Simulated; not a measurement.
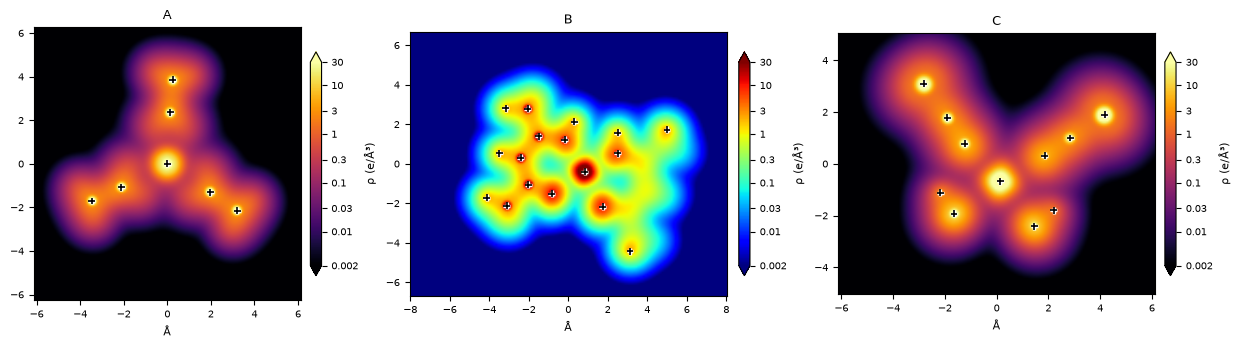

The total electron density of 3 systems, each on a plane through atoms (crosses mark nuclei in the plane).

Theory: UKS PBE0-D4/def2-TZVP.

System 1: C$_{3}$H$_{6}$N$_{3}$NiO$_{3}$S$_{3}$ (charge −1, triplet), the plane of atoms Ni1, O5 and H7. Geometry: r2SCAN-D4/def2-SVP; not at a stationary point (largest force 1.7 eV/Å).

```xyz
19

Ni   -0.2248   -0.2065   -0.2154
N    -0.3218   -0.5799    1.7573
C    -0.1867   -0.6832    2.9397
S    -0.0368   -0.8536    4.5336
O    -0.3320   -0.0153   -2.3825
H     0.6389   -0.1085   -2.4167
H    -0.4447    0.9466   -2.2562
N     1.7405   -0.3724   -0.6034
C     2.9279   -0.2869   -0.7031
S     4.5270   -0.2024   -0.8702
O    -2.3939   -0.2299   -0.0154
H    -2.3877    0.7444   -0.0738
H    -2.2684   -0.3821    0.9410
N    -0.5309    1.7782   -0.3081
C    -0.5810    2.9640   -0.1721
S    -0.6813    4.5636   -0.0197
O    -0.1167   -2.3797   -0.3189
H    -0.1714   -2.4072    0.6551
H     0.8437   -2.2891   -0.4713
```

System 2: C$_{6}$H$_{9}$CrO$_{6}$ (Cr(OAc)3) (quartet), the plane of atoms C3, Cr1 and C17. Geometry: PBE-D4/def2-SVP.

```xyz
22

Cr   -0.0146   -0.0134    0.0153
O     0.4345   -0.0418    1.9817
C     1.6794   -0.0369    1.6671
C     2.7496   -0.0110    2.7147
O     1.9640   -0.0277    0.4151
H     2.4187   -0.5663    3.6116
H     2.9296    1.0425    3.0136
H     3.6921   -0.4254    2.3137
O    -1.9820    0.4307    0.0476
C    -1.6706    1.6765    0.0397
C    -2.7211    2.7438    0.0123
O    -0.4194    1.9642    0.0284
H    -3.6139    2.4144    0.5752
H    -3.0271    2.9148   -1.0406
H    -2.3205    3.6903    0.4176
O    -0.0443   -1.9810   -0.4280
C    -0.0410   -1.6701   -1.6739
C    -0.0158   -2.7211   -2.7407
O    -0.0326   -0.4190   -1.9622
H    -0.5877   -3.6092   -2.4138
H     1.0355   -3.0363   -2.9051
H    -0.4129   -2.3180   -3.6895
```

System 3: C$_{10}$H$_{16}$N$_{2}$NiO$_{2}$ (cis-Ni(acnac)2) (charge −1, doublet), the plane of atoms C3, C5 and C6. Geometry: PBE-D4/def2-SVP; ⟨S²⟩ = 0.80, above the pure value of 0.75.

```xyz
31

Ni    0.0179   -0.0186   -0.2968
O     2.0141   -0.1320   -0.3102
C     2.8126    0.8480   -0.1158
C     4.2794    0.4642    0.0600
C     2.4560    2.2133   -0.0346
C     1.1164    2.6946   -0.0882
C     0.8695    4.1779    0.1288
N     0.0747    1.8902   -0.3048
H     4.9493    1.3366    0.2056
H     4.3836   -0.2194    0.9310
H     4.6266   -0.1112   -0.8260
H     3.2558    2.9486    0.1469
H     1.8108    4.7415    0.2906
H     0.2139    4.3504    1.0129
H     0.3498    4.6337   -0.7445
H    -0.8096    2.4234   -0.2716
O     0.1218   -2.0156   -0.3028
C    -0.8621   -2.8087   -0.1059
C    -0.4851   -4.2759    0.0799
C    -2.2259   -2.4455   -0.0288
C    -2.7007   -1.1038   -0.0876
C    -4.1820   -0.8486    0.1338
N    -1.8912   -0.0668   -0.3078
H    -1.3616   -4.9428    0.2156
H     0.1016   -4.6273   -0.7968
H     0.1856   -4.3799    0.9609
H    -2.9651   -3.2410    0.1552
H    -4.7553   -1.7887    0.2645
H    -4.6297   -0.2967   -0.7237
H    -4.3509   -0.2200    1.0381
H    -2.4201    0.8201   -0.2778
```

Q: Match each panel to its system.

A: Panel A is system 2, C$_{6}$H$_{9}$CrO$_{6}$: the plane holds Cr and C. C–C (1.50 Å): ρ is about 1.8 e/Å³ halfway. Panel B is system 3, C$_{10}$H$_{16}$N$_{2}$NiO$_{2}$: the plane holds Ni, O, C, N and H. C–O (1.28 Å): ρ at the midpoint is about 2.8 e/Å³. Panel C is system 1, C$_{3}$H$_{6}$N$_{3}$NiO$_{3}$S$_{3}$: the plane holds Ni, N, C, S, O and H. C–N (1.19 Å): the density is about 3.3 e/Å³ at the midpoint.

Timing: 3 timed runs behind this (PBE0-D4/def2-TZVP single point; inputs of 19 to 31 atoms) needed 4.5 to 24 s of wall time each, on one NVIDIA H100 GPU, with 2 threads of AMD EPYC 7R13. Launch command of the longest: `dft run in.yaml --threads 2 --pin off --events-out ev --progress --plain --max-ram 32768MiB --backend cuda --devices 0, --max-vram 18GiB`. The hosts and some GPUs were shared, so the times are rough. The program was a development build.
